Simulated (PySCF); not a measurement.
Single-point calculation, with input and output: VO (charge +1)

The run: single-point calculation of VO, charge +1, multiplicity 3. Method and program: UKS PBE-D4/def2-TZVPP (PySCF 2.14.0).

The geometry comes from this level: PBE0-D4/def2-TZVPP.

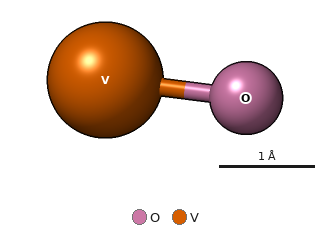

The structure as given in the input (ball-and-stick view, seen at a tilt). Sticks mark near contacts. Bond lengths as drawn: O–V 1.52 Å.

**Input file**
```python
import json, numpy as np
from pyscf import gto, scf, dft, mp, cc, lib
mol = gto.M(atom="""
O      0.000000     0.000000    -0.000963
V     -0.000000    -0.000000     1.522843
""", basis='def2-TZVPP', charge=1, spin=2, verbose=3, max_memory=4000)
def mean_field(mol):
    mf = dft.UKS(mol, xc='pbe')
    mf.grids.level = 3
    mf.disp = "d4"
    mf.conv_tol = 1e-9; mf.chkfile = None; mf.max_cycle = 100
    return mf
last = {}
def solved(mol):
    mf = mean_field(mol); mf.kernel(last.get('dm'))
    if not mf.converged: mf = mf.newton().run(mf.mo_coeff, mf.mo_occ).undo_soscf()
    for _ in range(2 if mol.verbose or not last else 0):   # follow an internal instability downhill
        mo, _, stable, _ = mf.stability(return_status=True)
        if stable: break
        mf.kernel(mf.make_rdm1(mo, mf.mo_occ))
        if not mf.converged: mf = mf.newton().run(mf.mo_coeff, mf.mo_occ).undo_soscf()
    assert mf.converged
    last['dm'] = mf.make_rdm1()
    return mf
out = {}
def energy(mol, gradient=False):
    mf = out['mf'] = solved(mol)
    e = mf.e_tot
    out.update(e=e, ref=mf.e_tot)
    if not gradient: return e
    return e, mf.nuc_grad_method().kernel()
print('Total energy: %.8f Eh' % energy(mol))
mf = out.pop('mf')
out['s2'] = mf.spin_square()[0]
out['dipole'] = mf.dip_moment(unit='Debye').tolist()
out['x'] = mol.atom_coords(unit='angstrom').tolist()
json.dump(out, open('result.json', 'w'))
```

Launch command:
```bash
OMP_NUM_THREADS=2 python input.py
```

**What the program printed**
```
WARN: HOMO -0.297825863268367 >= LUMO -0.297825966100813
converged SCF energy = -1018.67965072568  <S^2> = 2.0335561  2S+1 = 3.022288
<class 'pyscf.dft.uks.UKS'> wavefunction is stable in the internal stability analysis
Total energy: -1018.67965073 Eh
WARN: System has nonzero charge 1; the dipole moment is origin-dependent.
Location of origin: [0. 0. 0.]
Dipole moment(X, Y, Z, Debye):  0.00000, -0.00000, 10.42987
```

**Summary**

| quantity | value |
| --- | --- |
| outcome | converged |
| total energy | −27719.6854 eV |
| ⟨S²⟩ | 2.034 |
| SCF solution under orbital rotations | stable |
| hardware | 2 threads of Intel Xeon @ 2.70GHz, 189 GiB of memory available, shared host |
| wall time | 18 s (CPU time 41 s) |
| peak memory | 1.4 GiB |
